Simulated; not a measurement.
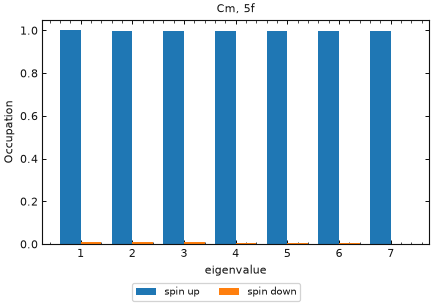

Eigenvalues of the local occupation matrix of the f shell (Löwdin-orthogonalised atomic projectors).

This input was run:

```
crystal:
  lattice:
    - [0.0, 3.2360384443, 3.2360384443]
    - [3.2360384443, 0.0, 3.2360384443]
    - [3.2360384443, 3.2360384443, 0.0]
  atoms:
    - { symbol: Cm, position: [0.5, 0.5, 0.5], spin: 7.0 }
    - { symbol: Ge, position: [0.0, 0.0, 0.0] }
basis:
  ecutwfc: 420
  ecutrho_ratio: 4
kpoints:
  mp_grid: { grid: [6, 6, 6] }
hamiltonian:
  xc: pbe
  hubbard: { sites: [{ species: Cm, l: f, u_eff: 4.0 }] }
scf:
  occupations: { method: gaussian, width: 0.05 }
  lower_state_search: "off"
output:
  forces: true
  stress: true
  eigenvalues: true
  populations: true
  hubbard: { sites: [{ species: Cm, l: f }] }
magnetization:
  spin_polarized: true
checkpoint:
  read: start.run
  write: ck
  compress: false
  write_wavefunctions: false
  write_every: 100000
```

Launched with:
```bash
dft run input.yaml --threads 2 --pin off --max-ram 3072MiB --backend cpu --events-out ev --progress --plain --runs-dir out
```

What configuration do these occupations show?

Counting eigenvalues over 0.6 as filled, Cm has 7 filled f states (f⁷), 7 up and 0 down; the eigenvalues sum to 7.0.

The run may have settled in a state above the lowest, so this need not be the ground state. The structure was built from a prototype or by substitution, so it need not be a known phase. The k mesh is coarse for this system. The cell is at −8 GPa in this functional. Spin-orbit coupling is left out, which matters for Cm.

The PBE+U single point behind this (2 atoms in its input) took 5.5 s (wall time) on 2 threads of Arm Neoverse N1, with a peak memory of 0.45 GiB. The host was shared, and the program was a development build.
